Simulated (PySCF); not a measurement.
## Electronic structure of C₃H₁₅BN₂Si₂ in real space

```xyz
23

C     3.9502    1.1076    0.4033
N     3.1335    0.8791   -0.5146
C     2.0929   -0.0872   -0.3346
C     0.7315    0.6143   -0.3684
B    -0.5160   -0.4405   -0.2655
Si   -0.7279   -1.2480    1.5261
N    -1.8706    0.5301   -0.5463
Si   -3.4156   -0.2679   -0.9819
H     3.9606    0.5851    1.3689
H     4.7060    1.8651    0.2501
H     2.1514   -0.7847   -1.1751
H     2.2033   -0.6530    0.6049
H     0.7201    1.3465    0.4490
H     0.7009    1.1941   -1.2994
H    -0.5089   -1.2084   -1.1828
H    -1.2295   -0.2662    2.5268
H    -1.7268   -2.3334    1.6452
H     0.4630   -1.8201    2.1731
H    -1.9528    1.1000    0.2913
H    -1.5562    1.1539   -1.2868
H    -3.7656   -1.1456    0.1227
H    -4.3753    0.8330   -1.1370
H    -3.1732   -0.9268   -2.2590
```

Geometry: GFN2-xTB.

Level of theory: PBE0/pcSseg-1, SCF density, gas phase, non-relativistic in PySCF 2.14.0.

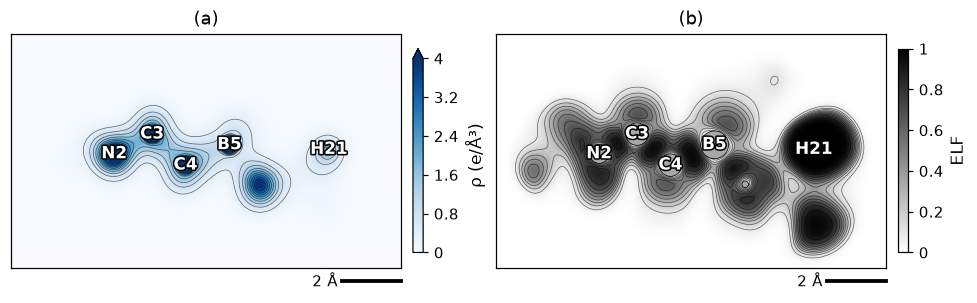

Figure 1. (a) total electron density; (b) electron localisation function on the plane of atoms N2, C3 and C4. Grey discs cover the atomic cores in the ELF map.

**Read the bonding off the picture.**

The plane passes through N, C, B and H nuclei. C–C (1.53 Å): ρ is about 1.6 e/Å³ halfway; the ELF peaks at about 0.95 between the atoms (a covalent bond). C–B (1.64 Å): ρ at the midpoint is about 1.2 e/Å³; the ELF peaks at about 0.95 between the atoms (localised, covalent bonding). The ELF also peaks beside N2, away from the bonds: lone-pair regions.

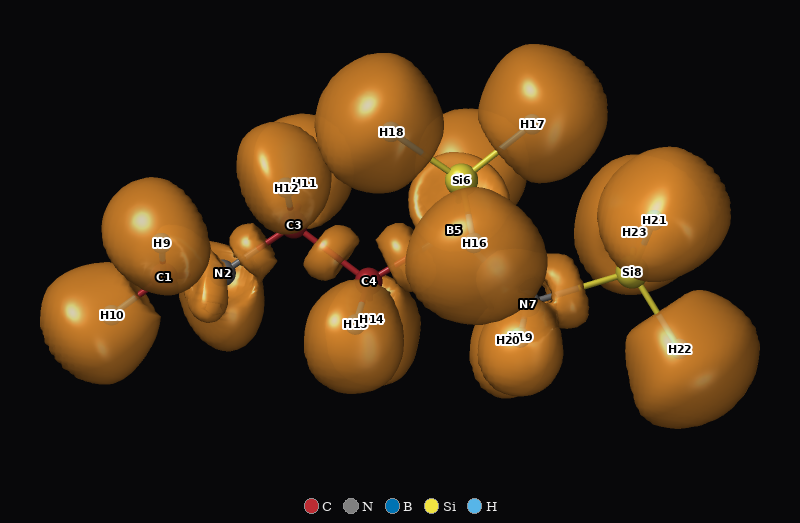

Figure 2. Isosurface of the electron localisation function at 0.75 (orange), seen at an oblique angle. Core shells and regions of very low density are left out.

**Where are the electrons localised?**

At this value the surface marks out one region between bonded B–C atoms (shared pairs), one region between bonded B–Si atoms (shared pairs), one region between bonded C–C atoms (shared pairs), 13 regions around hydrogen nuclei, one region on N in which the atom's valence shell and bonds are merged and one joined region spread over several atoms (H, N), in which their bonds and any lone pairs are merged. Profiles from the grid: C–N (1.25 Å): the ELF peaks at about 0.90 between the atoms (a multiple bond).

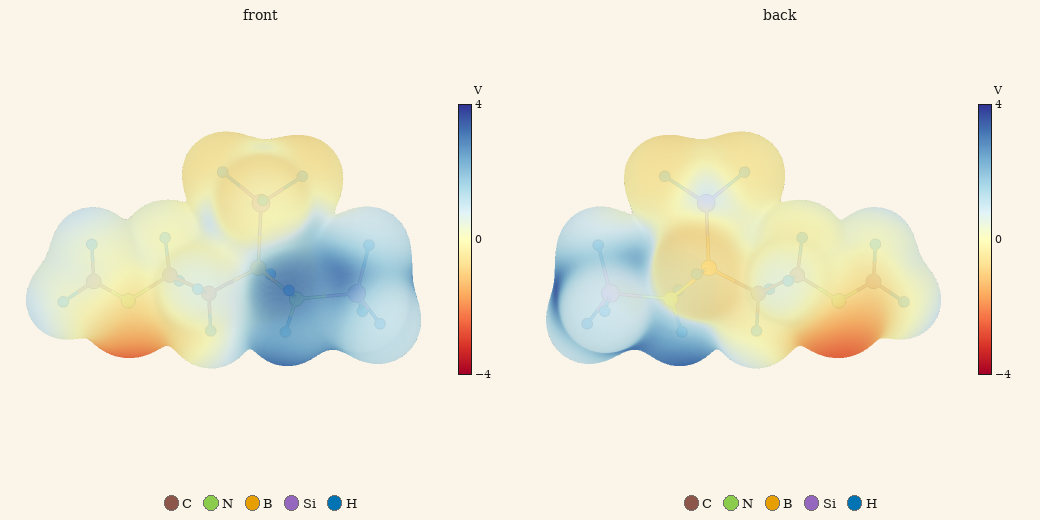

Figure 3. The molecular electrostatic potential painted on the density surface at 0.004 e/bohr³, seen from the front and from behind; red is negative and blue positive.

**Describe the electrostatic potential map.**

The most negative region (about −2.3 V, or −53 kcal/mol for a unit charge) lies over N2, the most positive (about +3.2 V, or +74 kcal/mol for a unit charge) over Si8 and H20. N2 is a likely acceptor of a hydrogen bond.

**What dipole moment does the calculation give?**

Its dipole moment is 4.82 D.

Time and hardware: the PBE0/pcSseg-1 NMR shielding run behind this (23 atoms in its input) took 2.8 min of wall time on one thread of Intel Xeon at 2.5 GHz, with a peak memory of 1.1 GiB. The host was shared with other jobs.
